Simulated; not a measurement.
# Vibrations at V_B-H1 in BP (F-43m)

Aim: the vibrational modes that V_B-H1 brings to BP (F-43m) at charge 0. Model: a cell of 64 host atoms with 1 B taken out and 1 H put in, relaxed beforehand.

Program: an electronic-structure code. Level of theory: plane-wave PAW DFT, r2SCAN; finite-displacement force constants among the atoms nearest to a defect, the others at rest. Results are calculated unless marked as measured.

## 1. Starting point

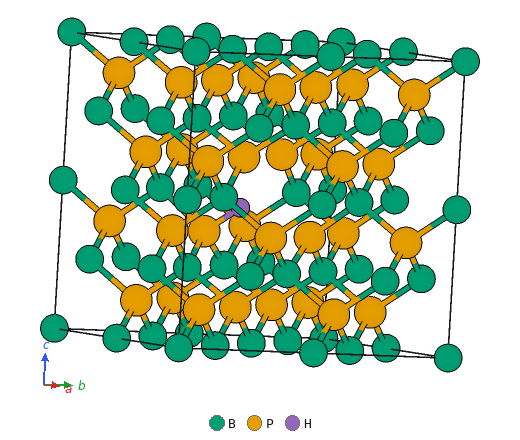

Start, viewed slightly off an axis; boron teal, phosphorus orange, hydrogen purple. Bonds to atoms that aren't drawn are left out. Some periodic images of atoms are drawn too.

The cell holds 64 atoms: 31 B, 32 P and 1 H. Cell: a = 9.073 Å, b = 9.073 Å, c = 9.073 Å, α = 90.0°, β = 90.0°, γ = 90.0°. It derives from BP (space group F-43m). Nearest the centre at fractional (0.500, 0.500, 0.500): H64 at 0.74 Å, P46 at 2.06 Å, P31 at 2.07 Å, P53 at 2.07 Å, P8 at 2.12 Å, B42 at 3.20 Å, B44 at 3.20 Å, B27 at 3.21 Å.

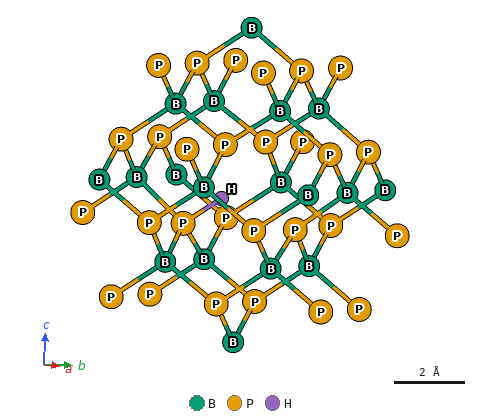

The atoms within 5 Å of the centre.

The cell's shortest repeat is 9.1 Å.

## 2. Vibrational modes, charge 0, moment 2

Forces under small displacements give the force constants. A mode that lives on the defect needs only the atoms around it, at up to six displacements each.

The 5 atoms nearest to the defect's starting centre are displaced in turn, the others stay at rest.

File phon.q0_M2/input.yaml:

```yaml
crystal:
  lattice:
    - [9.07280782, 0.0, 0.0]
    - [0.0, 0.0, -9.07280782]
    - [0.0, 9.07280782, 0.0]
  atoms:
    - { symbol: B, position: [0.00046934941, 0.00101145286, 0.00033113054] }
    - { symbol: B, position: [-0.00032571224, 0.25090258895, 0.25022065233] }
    - { symbol: B, position: [0.25036702672, 0.00022789553, 0.25022590137] }
    - { symbol: B, position: [0.25036033755, 0.25092359763, -0.00047827925] }
    - { symbol: P, position: [0.12391157589, 0.12445525524, 0.37499948744] }
    - { symbol: P, position: [0.12390201183, 0.37568472587, 0.12375889377] }
    - { symbol: P, position: [0.37513055929, 0.12445508431, 0.12374933174] }
    - { symbol: P, position: [0.36474134049, 0.36527837712, 0.36457491656] }
    - { symbol: B, position: [0.00059460493, 0.00113459396, 0.50057506099] }
    - { symbol: B, position: [0.00041767522, 0.25165836309, 0.75037350561] }
    - { symbol: B, position: [0.2511274452, 0.0009700651, 0.75038469846] }
    - { symbol: B, position: [0.24740312774, 0.24795977243, 0.50000051687] }
    - { symbol: P, position: [0.12563322881, 0.12618287873, 0.87493746547] }
    - { symbol: P, position: [0.1257720472, 0.3765458603, 0.62482843638] }
    - { symbol: P, position: [0.37599426108, 0.12632159782, 0.62482133954] }
    - { symbol: P, position: [0.37576626421, 0.37631416115, 0.87518381762] }
    - { symbol: B, position: [0.0005802491, 0.50124172687, 0.0004411702] }
    - { symbol: B, position: [0.00042177673, 0.7510605233, 0.2509701335] }
    - { symbol: B, position: [0.24739912802, 0.50068302485, 0.2472441576] }
    - { symbol: B, position: [0.25111739155, 0.75107275153, 0.00028098228] }
    - { symbol: P, position: [0.12577558394, 0.62551434706, 0.3758467366] }
    - { symbol: P, position: [0.12563916762, 0.87563047298, 0.1255014247] }
    - { symbol: P, position: [0.37599126094, 0.62551057794, 0.12561576715] }
    - { symbol: P, position: [0.37576705102, 0.87589062892, 0.37561728854] }
    - { symbol: B, position: [0.00033037945, 0.50112475545, 0.50043314403] }
    - { symbol: B, position: [0.00076127313, 0.75104763602, 0.7503649222] }
    - { symbol: B, position: [0.25076094165, 0.5010046679, 0.75042349031] }
    - { symbol: B, position: [0.25074808032, 0.75113317831, 0.50030210585] }
    - { symbol: P, position: [0.12563178872, 0.62645060665, 0.87586273191] }
    - { symbol: P, position: [0.12564111498, 0.87654642911, 0.62576876658] }
    - { symbol: P, position: [0.37153435457, 0.63346122604, 0.63275510233] }
    - { symbol: P, position: [0.3765121203, 0.87742662617, 0.87674034951] }
    - { symbol: B, position: [0.50069666255, 0.00112457185, 0.00045019778] }
    - { symbol: B, position: [0.50013498307, 0.24792996019, 0.24724019545] }
    - { symbol: B, position: [0.75052799198, 0.00097449408, 0.25098683013] }
    - { symbol: B, position: [0.75051748944, 0.25167392623, 0.00028715633] }
    - { symbol: P, position: [0.62496833325, 0.12632056471, 0.37585064581] }
    - { symbol: P, position: [0.62496430594, 0.3765408266, 0.12562782399] }
    - { symbol: P, position: [0.87507993371, 0.12618224582, 0.12549241425] }
    - { symbol: P, position: [0.87534454827, 0.37630657549, 0.37561648388] }
    - { symbol: B, position: [0.50058340824, 0.0008739615, 0.50044114455] }
    - { symbol: B, position: [0.50045019157, 0.25129761345, 0.75042858212] }
    - { symbol: B, position: [0.75051100543, 0.00131283227, 0.75037380166] }
    - { symbol: B, position: [0.75056847394, 0.25131469669, 0.50031385411] }
    - { symbol: P, position: [0.62590297532, 0.12617867031, 0.87586514186] }
    - { symbol: P, position: [0.63291337257, 0.37208266594, 0.63278074069] }
    - { symbol: P, position: [0.87599102088, 0.1261863789, 0.62575061745] }
    - { symbol: P, position: [0.8768830413, 0.37704762423, 0.87673808884] }
    - { symbol: B, position: [0.50058276869, 0.50112380766, 0.00017221569] }
    - { symbol: B, position: [0.50045460085, 0.75111240836, 0.25061529417] }
    - { symbol: B, position: [0.75057712765, 0.50100711693, 0.25061787207] }
    - { symbol: B, position: [0.75049971666, 0.751060565, 0.00061790983] }
    - { symbol: P, position: [0.63294476086, 0.63348755557, 0.37137783229] }
    - { symbol: P, position: [0.62590339215, 0.87654827438, 0.12550220807] }
    - { symbol: P, position: [0.87599858004, 0.62644873339, 0.12548204132] }
    - { symbol: P, position: [0.87689394453, 0.8774296015, 0.37636264371] }
    - { symbol: B, position: [0.50036675377, 0.7526548721, 0.751970908] }
    - { symbol: B, position: [0.75212504486, 0.50092213226, 0.75198310273] }
    - { symbol: B, position: [0.75212112057, 0.75268070696, 0.50024585377] }
    - { symbol: P, position: [0.62571107622, 0.62626183249, 0.87569314939] }
    - { symbol: P, position: [0.62570811882, 0.87639120814, 0.62558330169] }
    - { symbol: P, position: [0.87583851329, 0.62625492517, 0.62557012936] }
    - { symbol: P, position: [0.87569221005, 0.87623496608, 0.87554543461] }
    - { symbol: H, position: [0.45266489296, 0.45319057787, 0.45242939043] }
  host:
    repeats: [2, 2, 2]
    atoms:
      - { symbol: B, position: [0.0, 0.0, 0.0] }
      - { symbol: B, position: [0.0, 0.5, 0.5] }
      # ... 6 more atoms of the perfect host
basis:
  ecutwfc: 500
  xc_grid: 2
hamiltonian:
  xc: r2scan
kpoints:
  mp_grid: { grid: [1, 1, 1] }
magnetization:
  spin_polarized: true
  initial_magnetization: 2
  spin_locking: { lock_magnetization: hard }
scf:
  occupations: { method: fermi_dirac, width: 0.01 }
  max_iter: 80
output: {}
checkpoint:
  read: "../q0_M2.relax_smeared.run"
  write: "../phon.q0_M2.run"
  compress: false
  write_wavefunctions: false
  write_every: 100000
phonons:
  supercell: [1, 1, 1]
  displaced_sites: [7, 30, 45, 52, 63]
```

Started as:

```sh
dft run input.yaml --threads 4 --pin off --max-ram 7536MiB --backend cpu --events-out ev --progress --plain --runs-dir out
```

Numbers of over 12 decimals in the logs are rounded to 6 here.

The program printed:

```text
[... repeated set-up lines and file paths are left out, and long positions are rounded to six places ...]
Warning: basis.xc_grid 2: finite-displacement phonons take 5 at the least, and a number is run as typed, so the frequencies can be off [figures from the program's tests cut]
Warning: This run holds its total moment fixed (magnetization.spin_locking.lock_magnetization: hard) and mixes its density by anderson or broyden (scf.mixing.algorithm, typed or taken by auto). [...]
Engine: dft, aarch64-unknown-linux-gnu
Pseudopotentials: kind: paw
Pseudopotential: B, paw, valence charge 3, recommended cutoff 500 eV (meta_gga), B.paw
Pseudopotential: P, paw, valence charge 5, recommended cutoff 500 eV (meta_gga), P.paw
Pseudopotential: H, paw, valence charge 1, recommended cutoff 500 eV (meta_gga), H.paw
Functional definition: r2SCAN
  parameter k0 = 0.174
  parameter k1 = 0.065
  parameter a1 = 4.9479
  exchange = r2scan_x(k0 = k0, k1 = k1, a1 = a1)
  correlation = r2scan_c
Crystal: 64 atoms, lattice volume = 746.836 Å³
Basis set: ecut = 500 eV, 18949 PW (Γ), exchange–correlation on 144×144×144 points (8 copies of the dense FFT grid, shifted against one another)
Bands: 192, of which v1, the nominal top of the filled ones, is band 127 counted from 1 (126 counted from 0)
Symmetry: 1 space group operations
k-points: 1
Non-local potential: B, projectors of the file, l = 0: 2, l = 1: 2, l = 2: 1
Non-local potential: P, projectors of the file, l = 0: 2, l = 1: 2, l = 2: 2
Non-local potential: H, projectors of the file, l = 0: 2, l = 1: 1
PAW form: soft (Blöchl's): semilocal exchange-correlation on the pseudo side does not see the compensation charge
PAW frozen core: B, regenerated for the run's functional (the file was generated under x = pbe(κ = 0.804, μ = 0.219515), c = pbe(β = 0.066725))
PAW frozen core: P, regenerated for the run's functional (the file was generated under x = pbe(κ = 0.804, μ = 0.219515), c = pbe(β = 0.066725))
PAW one-centre angular grid: B, 302 points (default); XC on 160 Gauss nodes
PAW one-centre angular grid: P, 302 points (default); XC on 160 Gauss nodes
PAW one-centre angular grid: H, 302 points (default); XC on 160 Gauss nodes
Initial density: read from a saved state, or passed on in memory by an earlier SCF of this step, an earlier step, the calling program or the single point that the run made first
Stability of the state it starts from, as read at its close in the collinear treatment: not read, because the mixer in use, unlike msr1, does not test its closes by its own steps (another_mixer); its run was given moments
Starting moments: Σ|m| = 2 μB on 64 of 64 sites; this step starts from the density that it was given
Initial wavefunctions: those read from a saved state, or passed on in memory by an earlier step or the calling program
Functional: x = r2scan, c = r2scan; τ floored in thin density (d = 2e-4 eV/Å³)
iter 1 solved again at ethr=2.45e-12 eV; its pass at ethr=3.10e-3 eV (dr2=6.22e-9 eV) is discarded
SCF iter   1: F=—  HF=-29183.364826 eV  |F-HF|=—  |Δ(HF+E_count)|=         —  Δρ=5.33e-7 (↑5.29e-7 ↓5.33e-7)  dr2=6.18e-9  dr2_τ=4.47e-11  dr2_m=1.86e-12  M=2.000 μB ∫|m|=2.266 μB  β_m=1.20  ethr=2.45e-12  ⟨swp⟩=4.0  Hψ=1356  notcnv=0
preconditioner: auto → Resta (q_TF=auto, 2.279 Å⁻¹)  ε∞=4.6  [insulator: Δε(μ)=0.998 eV  Ē_g=11.423 eV  σ=0.010 eV  W_gap=1.00  n_scr=146 (ndim 8)  ℏωp=21.7 eV  f_vac=0.000  D(μ)=0.00/eV (n_scr^D=0)  ε∞_Penn≈4.6]
spin=Collinear: Resta preconditioning applied to the charge; magnetization (m = ρ↑ − ρ↓) channel mixes plain (no charge-response kernel on spin).
SCF iter   2: F=—  HF=-29183.364826 eV  |F-HF|=—  |Δ(HF+E_count)|=   1.68e-9  Δρ=4.06e-7 (↑4.04e-7 ↓4.06e-7)  dr2=3.49e-9  dr2_τ=2.63e-11  dr2_m=5.67e-13  M=2.000 μB ∫|m|=2.266 μB  β_m=1.20  ethr=2.43e-12  ⟨swp⟩=1.5  Hψ=385  notcnv=0  κ⁻¹=1.0e0(r=1)
[...]
SCF 28 converged in 5 iterations: F = -29183.364774 eV  dr2 = 2.84e-12
[...]
SCF 29 converged in 11 iterations: F = -29183.364776 eV  dr2 = 2.38e-12
[...]
SCF 30 converged in 5 iterations: F = -29183.364773 eV  dr2 = 1.86e-12
[...]
SCF 31 converged in 11 iterations: F = -29183.364772 eV  dr2 = 1.85e-12
[...]
SCF 32 converged in 5 iterations: F = -29183.364768 eV  dr2 = 2.54e-12
SCF converged after 2 iterations
Stability not checked: this state was not tested for a lower state beside it, because the mixer in use, unlike msr1, does not test its closes by its own steps (another_mixer; see scf.mixing.algorithm and scf.lower_state_search)
Magnetization: 2.0000 μB (128.0000 up, 126.0000 down)
Absolute magnetization: 2.2724 μB (∫|ρ↑−ρ↓|, with the PAW one-centre terms)
Spin contamination: 0.0124 ħ² per cell (⟨S²⟩ above its minimum at these occupations)
Per-site moments (μB) at R_I (Å): [(0.00739652, 0.808855), (0.00434004, 0.808214), (0.00434032, 0.808229), [... 61 left out ...]
Free energy (F): -29183.364826 eV
Harris-Foulkes:  -29183.364826 eV  (|F-HF|=0.00e0)
Internal energy: -29183.364826 eV  (E = F + TS)
E sigma→0 (E₀):  -29183.364826 eV
Fermi energy:    9.911006 (↑ 10.137630, ↓ 9.721156) eV
--- Per-component energies (eV) ---
  E_band       = 594.960388
  E_kinetic    = 3879.377896
  E_local      = -2234.638479  (includes V_loc(G=0)·N_el)
  E_nonlocal   = 1402.496134
  E_hartree    = 582.428084
  E_xc         = -2895.746710
  E_vxc        = -3435.446349  (∫ρ·V_xc dr)
  E_paw        = -20908.043224  (= ΣΔE_a)
  E_vpaw       = -338.378177  (= ΣTr[D̂ρ^β])
  E_aug_tail   = -0.000486  (compensation charges beyond the density's cutoff)
  E_vtau       = 156.693682  (kinetic-family band-sum trace: ∫τ·v_τ [+ j·A + Jᵃ·Aᵃ] dr)
  E_ewald      = -9005.759388
  E_core_change = -3.478653  (= ΣΔE_core)
  E_smearing   = -0.000000  (= −TS)
  E_closure    = -0.000000  (closes the sum)
  Σ components = -29183.364826   (vs F -29183.364826, Δ=0.00e0)
--- Forces (eV/Å), atoms counted from 1 ---
  atom   1  B      0.00032143    -0.00041274    -0.00064504
  atom   2  B     -0.00016821    -0.00006979    -0.00079315
  [... 5 atoms left out ...]
  atom   8  P     -0.00003891     0.00043400    -0.00051680
  [... 18 atoms left out ...]
  atom  27  B     -0.00042521     0.00084269    -0.00112948
  atom  28  B      0.00152078     0.00076725     0.00071481
  [... 2 atoms left out ...]
  atom  31  P     -0.00118683     0.00033702    -0.00015533
  [... 10 atoms left out ...]
  atom  42  B      0.00137447     0.00064748    -0.00052560
  [... 1 atom left out ...]
  atom  44  B      0.00007736    -0.00097303     0.00014320
  [... 1 atom left out ...]
  atom  46  P      0.00034145     0.00024138     0.00077744
  [... 4 atoms left out ...]
  atom  51  B      0.00034386    -0.00090514     0.00071833
  [... 1 atom left out ...]
  atom  53  P     -0.00153791     0.00066393     0.00074668
  [... 10 atoms left out ...]
  atom  64  H     -0.00007896     0.00026394     0.00019256
  max |Σ_I F_I| component: 5.80e-3 eV/Å
--- Band table (eV) ---
  k-point 0 ↑: bands = ["-7.1419", "-5.6810", "-5.6295", "-5.6295", [... 184 left out ...] "16.0929", "16.1765", "16.1767", "16.3031"]
  k-point 0 ↓: bands = ["-7.1122", "-5.6669", "-5.6046", "-5.6045", [... 184 left out ...] "16.1240", "16.2492", "16.2493", "16.3369"]
--- Phonons: 30 displaced members + reference (amplitude 0.0025 Å, Σ member SCF iterations 234) ---
  symmetry images taken by strict's conditions (phonons.symmetry_images: auto; settled by no image being taken that strict refuses)
  force constants formed among 5 of 64 sites (P 7, P 30, P 45, P 52, H 63); the other 59 at rest. The modes move the named sites alone.
  the frequencies, the zero-point energy and the sums are of the block with the acoustic sum rule laid on its rows. Row sums over every site: 1.2e-1 eV/Å² at the most
  transpose residual: 1.4e-4 eV/Å²
  largest component of a force at the reference: 1.5e-3 eV/Å on a named site, 1.7e-3 eV/Å on a site at rest
  frequencies among the named sites at Γ of the cell (cm⁻¹): 250.05 250.12 268.49 356.33 418.54 418.60 430.46 432.62 432.68 449.24 449.27 449.93 734.24 734.46 2537.47
  unstable modes among the named sites: 0
  frequencies as built, with no sum rule (cm⁻¹): 250.41 251.34 269.24 356.42 418.60 418.65 430.27 432.36 432.68 449.36 449.66 450.28 734.14 734.32 2537.44
  zero-point energy: 0.533907 eV/cell   skipped modes (ω ≤ 0): 0
  not written: the harmonic force-constant file, the file of eigenvectors (these modes' are written with the force constants), the density of states and the dispersion, which are of every site
```

It took 6.7 min on 4 threads of Arm Neoverse V2, shared host; peak memory 1.7 GiB; 26 min of CPU time.

Frequencies (cm⁻¹): 250, 250, 268, 356, 419, 419, 430, 433, 433, 449, 449, 450, 734, 734, 2537.

The highest modes, neighbours within 0.3 cm⁻¹ together, with the atoms that hold the largest share of the mass-weighted motion:

```csv
mode (cm⁻¹),modes,mostly on,share
2537,1,H64,0.97
734,2,H64,0.92
450,1,3 P atoms,0.99
449,2,4 P atoms,0.99
433,2,4 P atoms,1.00
430,1,3 P atoms,1.00
419,2,P8,0.75
356,1,P8,0.92
```

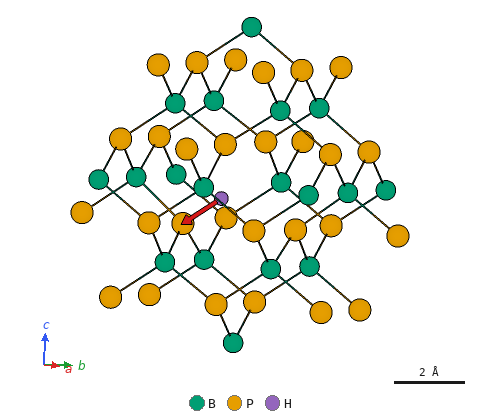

Displacements in the mode at 2537 cm⁻¹; arrows are exaggerated.

The same force constants with one atom's mass changed (harmonic; one of equivalent atoms and modes; a selection: the three modes with most weight on each atom were tried, and rows pass where the shift fits the atom's share). 0.113 u is the muon, whose zero-point motion makes the harmonic value poor.

```
atom  mass (u)  new mass (u)  mode (cm⁻¹)  with the new mass (cm⁻¹)  old over new
 H64     1.008         0.113         2538                      7464         0.340
 H64     1.008         2.014         2538                      1823         1.392
 H64     1.008         2.014          734                       552         1.331
 H64     1.008         3.016         2538                      1512         1.678
```

## 3. Summary of results

```json
{"atoms displaced": "5", "highest modes": "2537, 734 (2 modes), 450, 449 (2 modes) cm⁻¹", "highest mode lies on": "H64, share 0.97"}
```

What this shows: The highest mode among the displaced atoms lies at 2537 cm⁻¹, with a share of 0.97 on H64. More than 3 % above the host's highest zone-centre mode (807 cm⁻¹, from a linear-response run of the host's unit cell, which may be at another functional or a lower cutoff, so it is good to some per cent) lie 2537 cm⁻¹ (H64). A mode above the host's spectrum can't spread into the crystal, and holding atoms can only lower the highest mode, so that one is local unless the host has higher modes off the zone centre. In the relaxed cell the nearest neighbours of H64 are P8 at 1.38 Å, P53 at 2.43 Å and P46 at 2.43 Å. Deuterium moves the 2538 cm⁻¹ mode to 1823 cm⁻¹, a ratio of 1.392 against √2 = 1.414 for a hydrogen on a fixed wall. These values are harmonic: anharmonicity lowers a free stretch of hydrogen by some per cent, and for hydrogen in a short hydrogen bond or a bridge it is much larger. Limits: harmonic modes at zero temperature, the far atoms held, one cell of 64 atoms sampled at the zone centre, and r2SCAN's own bond lengths, which move frequencies by a few per cent. The run warns that the grid of the exchange–correlation energy is coarse for finite displacements.

[Logs are printed without paths, hosts, clocks, repeated set-up lines and the standing remarks that a program may print on its own settings, such as how far it seeks lower states.]

[Hosts, paths, dates, database ids (printed as entryN), source tags and the programs' standing remarks are cut or masked in the printed files.]

[For some hosts the program warned that the k-mesh of the response run may be too coarse for force constants and the static dielectric constant; such warnings are not shown here.]
